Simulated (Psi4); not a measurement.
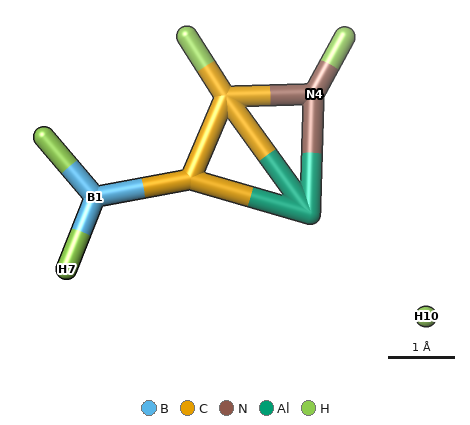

Fig. 1: The input geometry (stick view, seen on its broad side; atoms are numbered from 1 in the order of the input). Sticks mark near contacts.

# Single-point calculation, with input and output: C2H5AlBN

The run: single-point calculation of C2H5AlBN. Method and program: B3LYP/def2-SVP, RKS, dispersion D3(BJ) (Psi4 1.11).

### Input file (input.inp)
```
memory 1600 MB

molecule {
  0 1
  B
  C 1 1.491719
  C 2 1.390772 1 123.9512
  N 3 1.360248 2 115.04682 1 -179.99962
  Al 4 1.853401 3 86.10245 2 0.00475
  H 1 1.206602 2 119.4021 3 -0.00254
  H 1 1.20085 6 118.06147 2 -179.99893
  H 3 1.094257 4 120.29293 5 179.9984
  H 4 1.004134 3 120.54065 8 -0.00773
  H 5 2.3709 4 129.58306 9 0.0038
  units angstrom
  symmetry c1
}

set {
  basis def2-SVP
  reference rks
}

energy('b3lyp-d3(bj)')
```

Machine: 1 thread of Intel Xeon @ 2.50GHz (Skylake/Cascade Lake), 160 GiB of memory available, shared host.

Launch command:
```bash
psi4 input.inp input.out -n 1
```

### What the program printed
```
Psi4 1.11 release

   => Loading Basis Set <=

    Name: DEF2-SVP
    Role: ORBITAL
    Keyword: BASIS

   => B3LYP-D3(BJ): Empirical Dispersion <=

        s6 =       1.000000
        s8 =       1.988900
        a1 =       0.398100
        a2 =       4.421100

         ---------------------------------------------------------
                                   SCF
                              RKS Reference
                        1 Threads,   1525 MiB Core
         ---------------------------------------------------------

  ==> Geometry <==

    Molecular point group: c1
    Full point group: C1

    Geometry (in Angstrom), charge = 0, multiplicity = 1:

       Center              X                  Y                   Z               Mass
    ------------   -----------------  -----------------  -----------------  -----------------
         B            0.000062964331     0.060835342533    -2.365636027772    11.009305360000
         C            0.000062964331     0.060835342533    -0.873917027772    12.000000000000
         C            0.000062964331    -1.092828873578    -0.097189512842    12.000000000000
         N            0.000054791188    -0.882281647924     1.246664827184    14.003074004430
         AL          -0.000102941223     0.925047301001     0.835985740430    26.981538530000
         H            0.000109564867    -0.990351272792    -2.958000007091     1.007825032230
         H           -0.000001705273     1.073211509972    -3.011496085307     1.007825032230
         H            0.000173649452    -2.111722980992    -0.496254880514     1.007825032230
         H            0.000033323716    -1.657708551498     1.884628938015     1.007825032230
         H           -0.000507395919     2.803107750536     2.283070946735     1.007825032230

  Running in c1 symmetry.

  Rotational constants: A =      0.26038  B =      0.12081  C =      0.08252 [cm^-1]
  Rotational constants: A =   7805.99005  B =   3621.68283  C =   2473.89127 [MHz]
  Nuclear repulsion =  177.611212175742196

  Charge       = 0
  Multiplicity = 1
  Electrons    = 42
  Nalpha       = 21
  Nbeta        = 21

  ==> Algorithm <==

  SCF Algorithm Type is DF.
  DIIS enabled.
  MOM disabled.
  Fractional occupation disabled.
  Guess Type is SAD.
  Energy threshold   = 1.00e-06
  Density threshold  = 1.00e-06
  Integral threshold = 1.00e-12

  ==> Primary Basis <==

  Basis Set: DEF2-SVP
    Blend: DEF2-SVP
    Number of shells: 47
    Number of basis functions: 99
    Number of Cartesian functions: 104
    Spherical Harmonics?: true
    Max angular momentum: 2

  ==> DFT Potential <==

   => LibXC <=

    Version 7.1.2

   => Composite Functional: B3LYP-D3BJ2B <=

    B3LYP-d3bj2b Hyb-GGA Exchange-Correlation Functional

    Deriv               =              1
    GGA                 =           TRUE
    Meta                =          FALSE

    Exchange Hybrid     =           TRUE
    MP2 Hybrid          =          FALSE

   => Exchange Functionals <=

    0.0800   Slater exchange
    0.7200         Becke 88

   => Exact (HF) Exchange <=

    0.2000               HF

   => Correlation Functionals <=

    0.1900   Vosko, Wilk & Nusair (VWN5_RPA)
    0.8100   Lee, Yang & Parr

   => LibXC Density Thresholds  <==

    XC_HYB_GGA_XC_B3LYP:  1.00E-15

   => Molecular Quadrature <=

    Radial Scheme          =       TREUTLER
    Pruning Scheme         =           NONE
    Nuclear Scheme         =       TREUTLER

    Blocking Scheme        =         OCTREE
    BS radius alpha        =              1
    Pruning alpha          =              1
    Radial Points          =             75
    Spherical Points       =            302
    Total Points           =         215674
    Total Blocks           =           1662
    Max Points             =            256
    Max Functions          =             98
    Weights Tolerance      =       1.00E-15

   => Loading Basis Set <=

    Name: (DEF2-SVP AUX)
    Role: JKFIT
    Keyword: DF_BASIS_SCF

  ==> Integral Setup <==

  DFHelper Memory: AOs need 0.041 GiB; user supplied 0.646 GiB.
  SCF_SUBTYPE=INCORE selected. In-core MEM_DF algorithm will be used.
  Using in-core AOs.

  ==> MemDFJK: Density-Fitted J/K Matrices <==

    J tasked:                   Yes
    K tasked:                   Yes
    wK tasked:                   No
    Memory [MiB]:               661
    Algorithm:                 Core
    Schwarz Cutoff:           1E-12
    Mask sparsity (%):       3.5915
    Fitting Condition:        1E-10

   => Auxiliary Basis Set <=

  Basis Set: (DEF2-SVP AUX)
    Blend: DEF2-UNIVERSAL-JKFIT
    Number of shells: 168
    Number of basis functions: 520
    Number of Cartesian functions: 615
    Spherical Harmonics?: true
    Max angular momentum: 4

  Cached 100.0% of DFT collocation blocks in 0.471 [GiB].

  Minimum eigenvalue in the overlap matrix is 2.1443429970E-03.
  Reciprocal condition number of the overlap matrix is 3.5800480084E-04.
    Using symmetric orthogonalization.

  ==> Pre-Iterations <==

  SCF Guess: Superposition of Atomic Densities via on-the-fly atomic UHF (no occupation information).

   -------------------------
    Irrep   Nso     Nmo
   -------------------------
     A         99      99
   -------------------------
    Total      99      99
   -------------------------

  ==> Iterations <==

                           Total Energy        Delta E     RMS |[F,P]|

   @DF-RKS iter SAD:  -400.40788469446738   -4.00408e+02   0.00000e+00
   @DF-RKS iter   1:  -400.50553302891524   -9.76483e-02   9.23564e-03 DIIS/ADIIS
   @DF-RKS iter   2:  -398.35628256494391    2.14925e+00   1.67909e-02 DIIS/ADIIS
   @DF-RKS iter   3:  -400.95451262473182   -2.59823e+00   2.20459e-03 DIIS/ADIIS
   @DF-RKS iter   4:  -400.97066261689611   -1.61500e-02   2.37180e-03 DIIS/ADIIS
   @DF-RKS iter   5:  -400.99791807254996   -2.72555e-02   6.76707e-04 DIIS/ADIIS
   @DF-RKS iter   6:  -400.99989574564114   -1.97767e-03   3.25764e-04 DIIS/ADIIS
   @DF-RKS iter   7:  -401.00047860637028   -5.82861e-04   6.62408e-05 DIIS
   @DF-RKS iter   8:  -401.00050040896053   -2.18026e-05   1.98148e-05 DIIS
   @DF-RKS iter   9:  -401.00050356460935   -3.15565e-06   5.03764e-06 DIIS
   @DF-RKS iter  10:  -401.00050374836565   -1.83756e-07   1.23825e-06 DIIS
   @DF-RKS iter  11:  -401.00050376035466   -1.19890e-08   6.06685e-07 DIIS
  Energy and wave function converged.

  ==> Post-Iterations <==

   Electrons on quadrature grid:
      Ntotal   =   41.9999832775 ; deviation = -1.672e-05

    Orbital Energies [Eh]
    ---------------------

    Doubly Occupied:

       1A    -56.087990     2A    -14.346220     3A    -10.268601
       4A    -10.149309     5A     -6.724997     6A     -4.184180
       7A     -2.743243     8A     -2.739189     9A     -2.736172
      10A     -0.931292    11A     -0.726984    12A     -0.573063
      13A     -0.564846    14A     -0.460477    15A     -0.399550
      16A     -0.392886    17A     -0.366247    18A     -0.329134
      19A     -0.299168    20A     -0.255521    21A     -0.234868

    Virtual:

      22A     -0.073490    23A     -0.073457    24A     -0.033927
      25A      0.010195    26A      0.057856    27A      0.068581
      28A      0.078087    29A      0.112465    30A      0.148845
      31A      0.183877    32A      0.197401    33A      0.223513
      34A      0.235340    35A      0.259787    36A      0.287612
      37A      0.293282    38A      0.344109    39A      0.349000
      40A      0.364939    41A      0.378753    42A      0.433564
      43A      0.443276    44A      0.456013    45A      0.482136
      46A      0.513085    47A      0.522503    48A      0.558558
      49A      0.567755    50A      0.605861    51A      0.638014
      52A      0.672633    53A      0.698232    54A      0.709095
      55A      0.743993    56A      0.767555    57A      0.795233
      58A      0.807423    59A      0.832330    60A      0.841006
      61A      0.886432    62A      0.968762    63A      1.029123
      64A      1.085496    65A      1.105485    66A      1.274584
      67A      1.354633    68A      1.389648    69A      1.396268
      70A      1.456786    71A      1.463607    72A      1.474031
      73A      1.512481    74A      1.561487    75A      1.584221
      76A      1.655946    77A      1.725119    78A      1.726116
      79A      1.731637    80A      1.820277    81A      1.850763
      82A      1.945013    83A      1.974165    84A      2.059580
      85A      2.064481    86A      2.176287    87A      2.233468
      88A      2.300695    89A      2.309458    90A      2.454135
      91A      2.492055    92A      2.511093    93A      2.596465
      94A      2.658335    95A      2.692780    96A      2.861235
      97A      2.936294    98A      3.117280    99A      3.403806

    Final Occupation by Irrep:
              A
    DOCC [    21 ]
    NA   [    21 ]
    NB   [    21 ]

  @DF-RKS Final Energy:  -401.00050376035466

   => Energetics <=

    Nuclear Repulsion Energy =            177.6112121757421960
    One-Electron Energy =                -901.7073177570497364
    Two-Electron Energy =                 357.2421561797757477
    DFT Exchange-Correlation Energy =     -34.1331210981137403
    Empirical Dispersion Energy =          -0.0134332607091743
    VV10 Nonlocal Energy =                  0.0000000000000000
    Total Energy =                       -401.0005037603546612

Computation Completed

Properties will be evaluated at   0.000000,   0.000000,   0.000000 [a0]

Properties computed using the SCF density matrix

 Multipole Moments:

 ------------------------------------------------------------------------------------
     Multipole            Electronic (a.u.)      Nuclear  (a.u.)        Total (a.u.)
 ------------------------------------------------------------------------------------

 L = 1.  Multiply by 2.5417464519 to convert [e a0] to [Debye]
 Dipole X            :          0.0002250           -0.0001453            0.0000798
 Dipole Y            :          0.7479383           -1.7415804           -0.9936421
 Dipole Z            :          1.7338280           -0.6772817            1.0565462
 Magnitude           :                                                    1.4503843

 ------------------------------------------------------------------------------------

	total time  =         12 seconds =       0.20 minutes

    Psi4 run time: 0:00:11.64
```

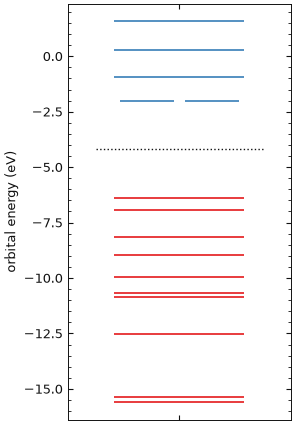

Fig. 2: Orbital energies near the frontier; the dotted line parts filled from empty levels, and levels within 0.02 eV of each other stand side by side. Highest filled −6.39 eV, lowest empty −2.00 eV, 4.39 eV apart.

### Results in brief

| quantity | value |
| --- | --- |
| outcome | converged |
| total energy | −401.000504 hartree |
| dispersion energy | −0.013433 hartree |
| basis functions | 99 |
| HOMO | −6.39 eV |
| LUMO | −2.00 eV |
| dipole moment | 3.69 D |
| wall time | 14 s |
| peak memory | 0.74 GiB |
